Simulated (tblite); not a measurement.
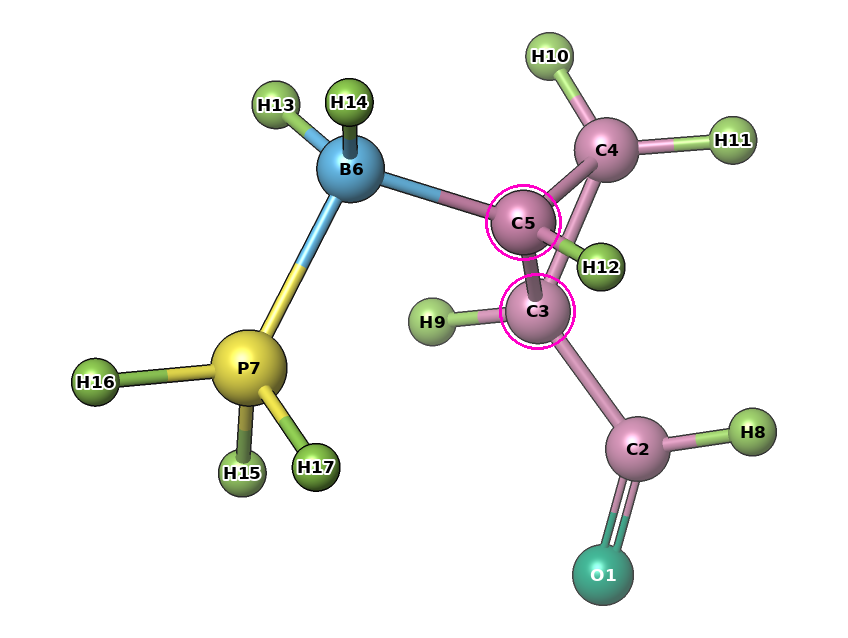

Distant atoms are faded towards the background colour. Circles mark the stereogenic atoms. The geometry was computed by an optimisation with GFN2-xTB. A GFN2-xTB frequency run at this geometry shows a minimum.

> What are the Cahn–Ingold–Prelog descriptors?

C3: R (priorities C2 > C5 > C4 > H9); C5: R (priorities C3 > C4 > B6 > H12).

> Write the isomeric SMILES.

O=C[C@@H]1C[C@H]1[BH2-][PH3+]

Run time: the GFN2-xTB harmonic vibrations run behind this (17 atoms in its input) took 2.7 s of wall time on one thread of Intel Xeon at 2.5 GHz, with a peak memory of 0.18 GiB. The host was shared with other jobs, which can slow a run.
